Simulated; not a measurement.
H4N2Si···NH3

Input

```
crystal:
  periodic: [false, false, false]
  atoms:
    - { symbol: Si, position_ang: [0.0, 0.0, 0.0] }
    - { symbol: H, position_ang: [0.8198, 0.0, 1.4434] }
    - { symbol: "N", position_ang: [1.9526, 0.0, 0.5176] }
    - { symbol: H, position_ang: [2.4509, -0.918, 0.3369] }
    - { symbol: H, position_ang: [2.4539, 0.918, 0.3453] }
    - { symbol: "N", position_ang: [-0.8572, 1.4851, -0.6061] }
    - { symbol: H, position_ang: [-1.8773, 1.43, -0.8888] }
    - { symbol: H, position_ang: [-0.3367, 2.4058, -0.6766] }
    - { symbol: "N", position_ang: [-0.8572, -1.4851, -0.6061] }
    - { symbol: H, position_ang: [-1.3922, -2.1014, 0.0704] }
    - { symbol: H, position_ang: [-0.8219, -1.7344, -1.6357] }
basis:
  gaussian: { orbitals: def2-SVP }
hamiltonian:
  xc: pbe0
relax:
  f_tol: 0.15
  max_steps: 25
  restrain:
    - { distance: [1, 2], at: 1.06, k: 30.0 }
    - { distance: [0, 1], at: 2.66, k: 30.0 }
    - { distance: [0, 2], at: 3.02, k: 30.0 }
output:
  orbitals: {}
```

Launched as:

```sh
dft run input.yaml --threads 2 --pin off --max-ram 3072MiB --backend cpu --events-out ev --progress --plain --runs-dir out
```

The fields are those of the run's last geometry, not of the input's.

Not at a stationary point (largest force 0.7 eV/Å).

These are results of RKS PBE0/def2-SVP, not measurements.

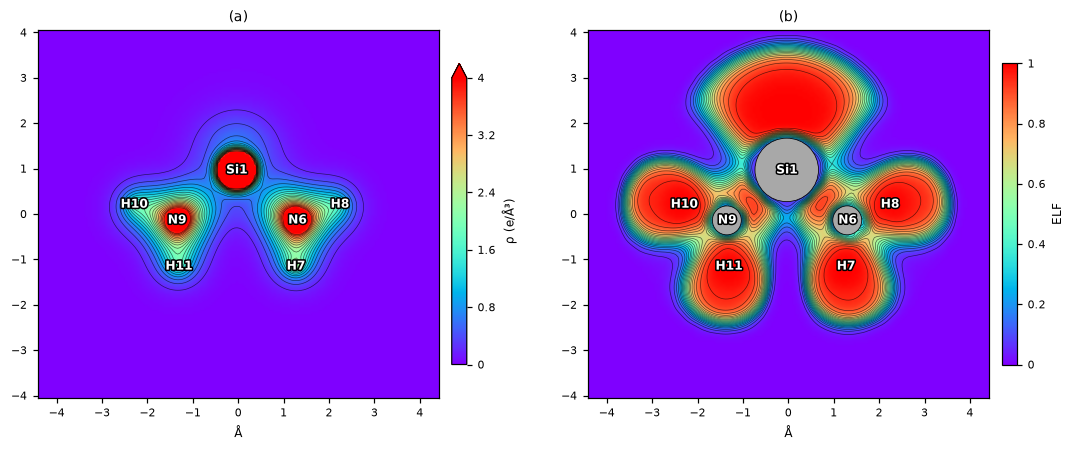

Figure 1. (a) electron density; (b) electron localisation function on the plane of atoms Si1, N6 and H7. Grey discs cover the atomic cores in the ELF map.

Q: What do the fields say about this system?

A:
- Atoms in the plane: Si, N and H.
- Si–N (1.73 Å): ρ is about 1 e/Å³ halfway; the ELF peaks at about 0.90 between the atoms; a polar covalent bond.
- N–H (1.01 Å): the density is about 2.8 e/Å³ at the midpoint; the ELF climbs to about 1 towards the hydrogen, as it does in any bond to H (a covalent bond by its length).
- The ELF also peaks beside Si1, away from the bonds: lone-pair regions.

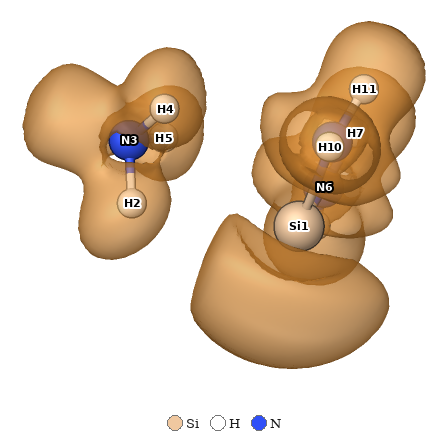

Figure 2. Isosurface of the electron localisation function at 0.75 (orange), seen from one side. Only the valence region is drawn (cores and ρ < 0.01 e/Å³ removed).

Q: What do the ELF domains correspond to?

A: The surface consists of one lobe on Si, pointing away from the bonds (lone pairs) and three joined regions spread over several atoms (H, N), in which their bonds and any lone pairs are merged. Along the contacts the grid gives the following. Si1···N3 (3.02 Å): the ELF dips to about 0.10 between them.

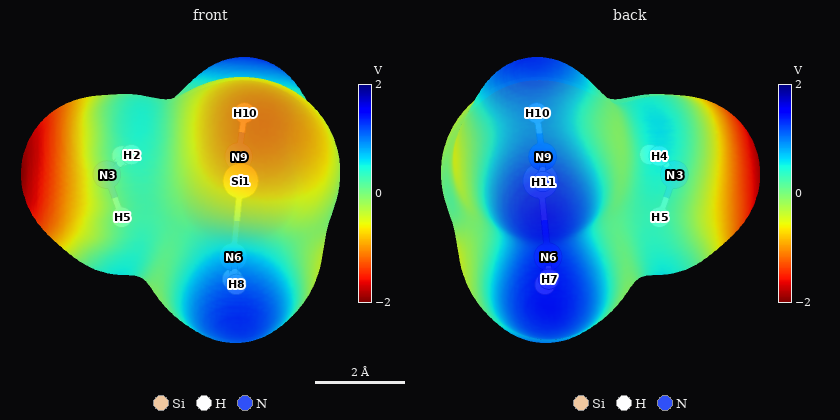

Figure 3. The molecular electrostatic potential painted on the density surface at 0.001 e/bohr³, seen from the front and from behind; the colour scale runs from red (negative) to blue (positive).

Q: Which sites attract a positive test charge, and which a negative one?

A: A positive charge is drawn to the negative regions and a negative charge to the positive ones. The most negative region (about −1.9 V) lies over N3, the most positive (about +1.4 V) over H7 and H11. N3 is a likely acceptor of a hydrogen bond.

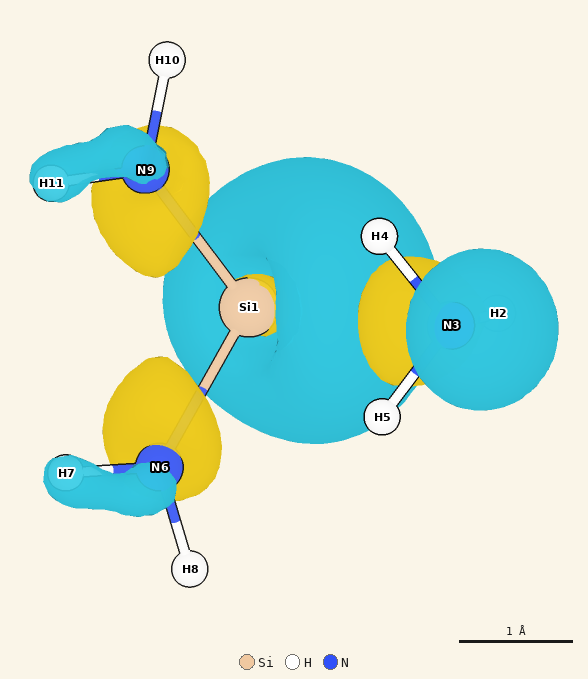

Figure 4. The HOMO at ±0.15 Å⁻³ᐟ² (yellow and cyan are the two phases), seen at an oblique angle.

Q: What is the character of this orbital?

A: Its weight (Hirshfeld) is mainly on Si1 (about 65 %), N3 (about 15 %), N9 (about 5 %) and N6 (about 5 %). Its energy is −6.16 eV.

The PBE0/def2-SVP relaxation behind this (11 atoms in its input) took 31 s of wall time on 2 threads of Arm Neoverse V2, with a peak memory of 0.18 GiB. The host was shared, and the program was a development build.
